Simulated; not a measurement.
Run report: CH3InO4, molecular dynamics

- system: CH3InO4, SMILES O=[C](O)[In]([OH])[OH]
- method: RKS r2SCAN, rpa/def2-SVP

The geometry comes from this level: PBE0-D4/def2-TZVP.

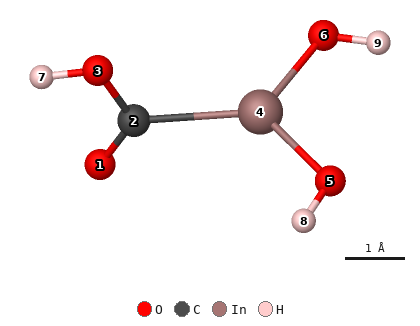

**Figure 1.** The structure as given in the input (ball-and-stick view, seen at a tilt; atoms are numbered from 1 in the order of the input). Sticks mark near contacts.

Input:
```yaml
crystal:
  periodic: [false, false, false]
  atoms:
    - {symbol: O, position_ang: [1.094987, -2.021120, 0.770487]}
    - {symbol: C, position_ang: [1.124083, -0.894922, 0.370649]}
    - {symbol: O, position_ang: [2.259411, -0.241394, 0.077285]}
    - {symbol: In, position_ang: [-0.632830, 0.344693, 0.013691]}
    - {symbol: O, position_ang: [-1.806413, 0.312422, -1.582427]}
    - {symbol: O, position_ang: [-1.351483, 1.618587, 1.336110]}
    - {symbol: H, position_ang: [3.002534, -0.843501, 0.260957]}
    - {symbol: H, position_ang: [-1.532272, -0.306941, -2.262446]}
    - {symbol: H, position_ang: [-2.158008, 2.032155, 1.015694]}
basis:
  gaussian: {orbitals: def2-SVP}
hamiltonian: {xc: {name: r2SCAN}}
correlation: {method: rpa}
md: {timestep: 0.5 fs, n_steps: 50, ensemble: nvt_nose_hoover, temperature: 300, initial_velocities: maxwell_boltzmann, seed: 868}
```

Launched with:
```bash
dft run in.yaml --threads 4 --pin off --events-out ev --progress --plain --max-ram 10444MiB
```

Log:
```
Error: forces are implemented only for Hartree–Fock and Kohn–Sham states of molecules, for MP2, coupled cluster and FCI on these and for active spaces without a correction or with SC-NEVPT2: ask for no forces
```

What the run reported:

```tsv
quantity	value
outcome	refused by the program
hardware	4 threads of Arm Neoverse V1, 23 GiB of memory available, shared host
```

The program refused the input: “forces are implemented only for Hartree–Fock and Kohn–Sham states of molecules, for MP2, coupled cluster and FCI on these and for active spaces without a correction or with SC-NEVPT2: ask for no forces”

Run time: the run behind this (9 atoms in its input) lasted 0.05 s of wall time on 4 threads of Arm Neoverse V1. The machine was shared, and the program was a development build.
